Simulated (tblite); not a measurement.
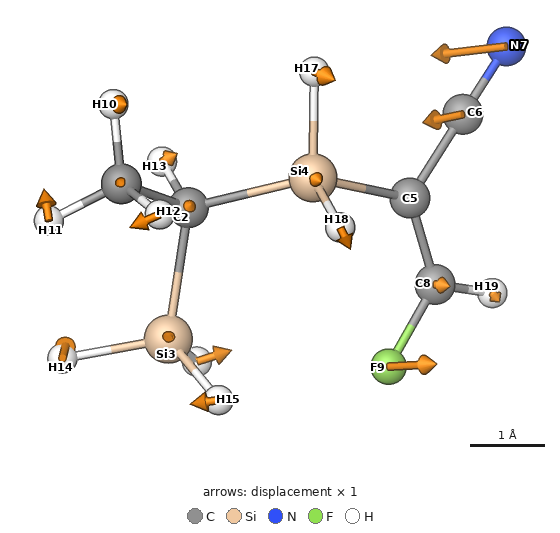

A relaxation of C$_{5}$H$_{10}$FNSi$_{2}$. The starting structure is drawn; orange arrows show the displacements, at their true length. The two geometries are superimposed by the best rigid fit.

A ball-and-stick model, seen from a free direction.

The calculation used GFN2-xTB geometry optimisation, gas phase in tblite. 

**Atoms of which element are displaced furthest, and by how much?**

Nitrogen: up to 1.22 Å, against 0.87 Å for fluorine.

**Describe the change and its energy.**

The energy falls by 0.581 eV in 133 geometry steps. The N atom moves most after the best rigid fit: 1.22 Å. Largest moves by element: N 1.22 Å, F 0.87 Å, H 0.73 Å, C 0.70 Å, Si 0.23 Å. Among the contacts that change: C–Si 1.837 → 1.905 Å, C–Si 1.858 → 1.914 Å, C–C 1.456 → 1.401 Å, C–H 1.131 → 1.088 Å. Among the angles between lasting bonds that change: C–Si–C 115.0° → 107.7°, Si–C–H 114.3° → 107.2°, C–C–H 104.9° → 110.8°. Among other motions, groups turn about C–Si by about 30°. Cost: 0.74 s on 1 thread of AMD EPYC 9R45 96-Core Processor, with other jobs on the host.
